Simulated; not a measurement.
## What a change does: single-point calculation on GaNH₄O

System: GaNH₄O.
Method of run A: RKS wB97M-V/def2-SVP.

The geometry comes from this level: PBE0-D4/def2-TZVP. Text and figures count atoms from 1; the logs count them from 0 in places.

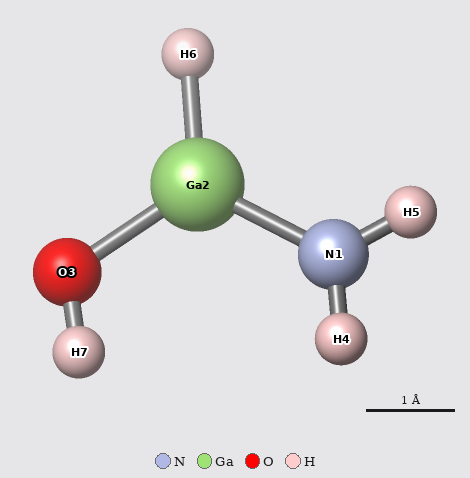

Figure 1. The input geometry (ball-and-stick view, seen at a tilt; atoms are numbered from 1 in the order of the input). Sticks mark near contacts. Bond lengths as drawn: Ga–H 1.55 Å, Ga–N 1.81 Å, Ga–O 1.79 Å, H–N 1.01 Å and H–O 0.96 Å.

## Input, run A
```yaml
crystal:
  periodic: [false, false, false]
  atoms:
    - {symbol: N, position_ang: [-1.169127, 0.089640, -0.272703]}
    - {symbol: Ga, position_ang: [0.386807, -0.009581, 0.652676]}
    - {symbol: O, position_ang: [1.898546, -0.208673, -0.282263]}
    - {symbol: H, position_ang: [-1.247057, 0.041234, -1.273742]}
    - {symbol: H, position_ang: [-2.065556, 0.201734, 0.168141]}
    - {symbol: H, position_ang: [0.481254, 0.067550, 2.194549]}
    - {symbol: H, position_ang: [1.776531, -0.249904, -1.232357]}
basis:
  gaussian: {orbitals: def2-SVP}
hamiltonian: {xc: {name: wB97M-V}}
output: {orbitals: {seedname: orbitals}}
```

Hardware: 2 CPU threads, shared host.

## Output (run A)
```
Functional definition: wB97M-V
  parameter omega = 0.3/bohr
  parameter cx = 0.15
  parameter cx01 = 1.007
  parameter cx10 = 0.259
  parameter css00 = 0.443
  parameter css04 = -1.437
  parameter css10 = -4.535
  parameter css20 = -3.390
  parameter css43 = 4.278
  parameter cos00 = 1.000
  parameter cos10 = 1.358
  parameter cos20 = 2.924
  parameter cos21 = -8.812
  parameter cos60 = -1.390
  parameter cos61 = 9.142
  parameter b = 6.0
  parameter c = 0.01
  gx(w, u) = 1 - cx + cx01*u + cx10*w
  gss(w, u) = css00 + css04*u^4 + css10*w + css20*w^2 + css43*w^4*u^3
  gos(w, u) = cos00 + cos10*w + (cos20 + cos21*u)*w^2 + (cos60 + cos61*u)*w^6
  exchange = spin_sum(e_x_unif_sr(omega)*gx(b97_w, b97_u_x)) + cx*exact_x_sr(omega) + exact_x_lr(omega)
  correlation = spin_sum(e_c_pw_mod_same_spin*gss(b97_w, b97_u_same))
      + integral(e_c_pw_mod_opposite_spin*gos(b97_w_opposite, b97_u_opposite)) + vv10(b, c)
800 factors; integrals over basis functions are off by at most 1.4e-3 eV
212 factors; integrals over basis functions are off by at most 8.9e-6 eV
mean field evaluation 1: about -55959.7510 eV, gradient 6.4e1 eV
mean field evaluation 2: about -55957.9724 eV, gradient 7.3e1 eV
mean field evaluation 4: about -55967.5264 eV, gradient 2.7e0 eV
mean field evaluation 8: about -55967.5877 eV, gradient 1.8e-1 eV
mean field evaluation 16: about -55967.5877 eV, gradient 3.0e-5 eV
mean field -55967.58773464 eV, -2056.7709130545 hartree, gradient 3.0e-5 eV, S^2 0.000000; 0 other end points of the search recorded, 0 dependent functions left out
reference -55967.58777749 eV, -2056.7709146293 hartree; 25, 25 occupied and 55, 55 virtual orbitals, 800 factors
Total energy: -55967.58777749 eV, -2056.7709146293 hartree
```

For run B the input was changed thus:
```diff
-  gaussian: {orbitals: def2-SVP}
+  gaussian: {orbitals: "def2-QZVPP.json"}
```

How does run B compare with run A?

The total energy of run B is 295.2 kcal/mol lower, which measures the change of settings and not a stability. The HOMO goes from −9.55 to −9.86 eV. The LUMO goes from 1.91 to 1.18 eV. The basis functions go from 80 to 323.

## Output (run B)
```
Functional definition: wB97M-V
  parameter omega = 0.3/bohr
  parameter cx = 0.15
  parameter cx01 = 1.007
  parameter cx10 = 0.259
  parameter css00 = 0.443
  parameter css04 = -1.437
  parameter css10 = -4.535
  parameter css20 = -3.390
  parameter css43 = 4.278
  parameter cos00 = 1.000
  parameter cos10 = 1.358
  parameter cos20 = 2.924
  parameter cos21 = -8.812
  parameter cos60 = -1.390
  parameter cos61 = 9.142
  parameter b = 6.0
  parameter c = 0.01
  gx(w, u) = 1 - cx + cx01*u + cx10*w
  gss(w, u) = css00 + css04*u^4 + css10*w + css20*w^2 + css43*w^4*u^3
  gos(w, u) = cos00 + cos10*w + (cos20 + cos21*u)*w^2 + (cos60 + cos61*u)*w^6
  exchange = spin_sum(e_x_unif_sr(omega)*gx(b97_w, b97_u_x)) + cx*exact_x_sr(omega) + exact_x_lr(omega)
  correlation = spin_sum(e_c_pw_mod_same_spin*gss(b97_w, b97_u_same))
      + integral(e_c_pw_mod_opposite_spin*gos(b97_w_opposite, b97_u_opposite)) + vv10(b, c)
1184 factors; their error is unknown
263 factors; integrals over basis functions are off by at most 7.9e-6 eV
mean field evaluation 1: about -55970.5132 eV, gradient 7.6e1 eV
mean field evaluation 2: about -55966.5825 eV, gradient 9.2e1 eV
mean field evaluation 4: about -55980.2772 eV, gradient 4.1e0 eV
mean field evaluation 8: about -55980.3002 eV, gradient 5.2e-2 eV
mean field evaluation 16: about -55980.3882 eV, gradient 2.5e-5 eV
mean field -55980.38823220 eV, -2057.2413226633 hartree, gradient 2.5e-5 eV, S^2 0.000000; 0 other end points of the search recorded, 0 dependent functions left out
reference -55980.38828885 eV, -2057.2413247454 hartree; 25, 25 occupied and 298, 298 virtual orbitals, 1184 factors
Total energy: -55980.38828885 eV, -2057.2413247454 hartree
```

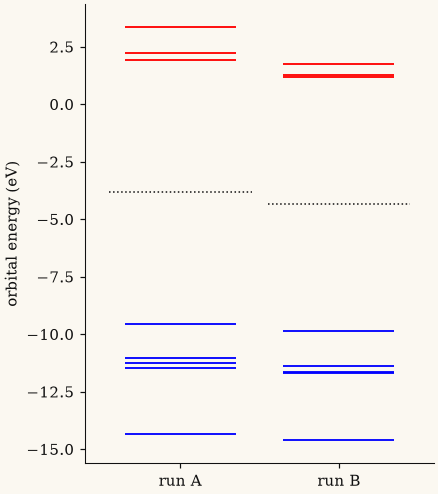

Figure 2. The five highest filled and three lowest empty orbital energies of the two runs; the dotted lines part filled from empty levels. The HOMO–LUMO gap is 11.46 eV in run A and 11.04 eV in run B.

## The two runs side by side

```csv
quantity,run A,run B
outcome,converged,converged
total energy (hartree),−2056.770915,−2057.241325
HOMO (eV),−9.55,−9.86
LUMO (eV),1.91,1.18
basis functions,80,323
wall time (shared host),3.4 s,10 s
```
